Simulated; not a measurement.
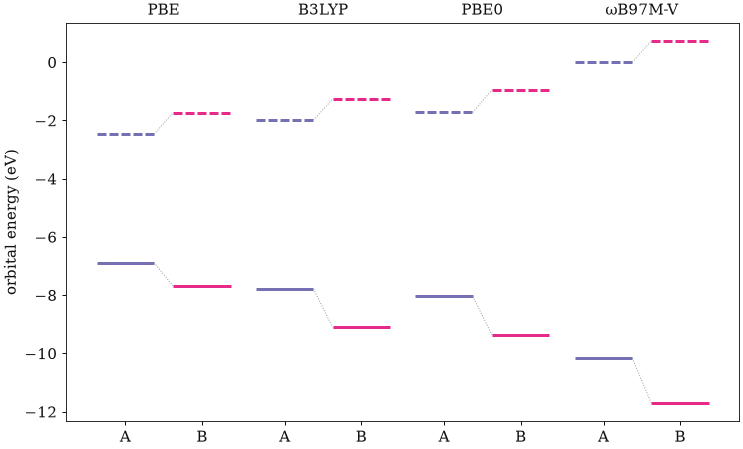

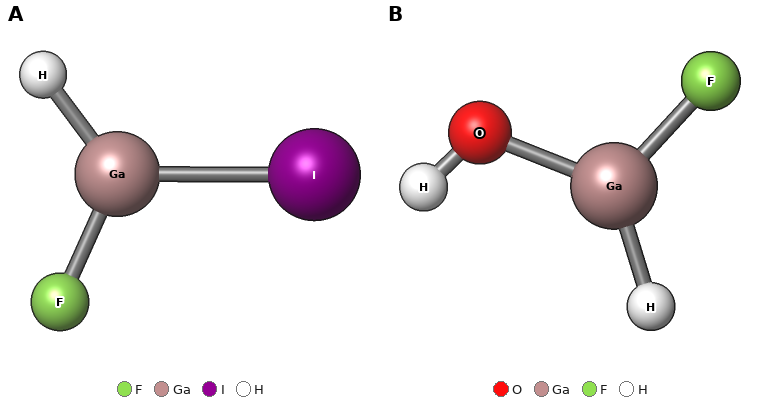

One change: A, GaHIF (SMILES [F][GaH][I]), becomes B, GaH₂OF (SMILES [OH][GaH][F]). I on Ga is replaced by OH. HOMO (solid) and LUMO (dashed) computed in def2-TZVPP at PBE0-D4/def2-TZVP geometries, both minima by their frequencies, gas phase. Empty levels above zero depend strongly on the basis.

### What does the change do to HOMO and LUMO?

PBE: the HOMO falls by 0.81 eV, the LUMO rises by 0.75 eV, and the separation goes from 4.41 to 5.96 eV. B3LYP: the HOMO falls by 1.32 eV, the LUMO rises by 0.72 eV, and the separation goes from 5.80 to 7.84 eV. PBE0: the HOMO falls by 1.33 eV, the LUMO rises by 0.78 eV, and the separation goes from 6.32 to 8.42 eV. ωB97M-V: the HOMO falls by 1.55 eV, the LUMO rises by 0.74 eV, and the separation goes from 10.16 to 12.46 eV.

### Do the functionals agree on the effect?

They agree on the direction for both levels; the HOMO shift lies between −1.55 and −0.81 eV and the LUMO shift between 0.72 and 0.78 eV, while the separations themselves differ by up to 6.5 eV between functionals.

Note: core potentials past krypton; spin-orbit coupling is left out, and with I it can shift these values.
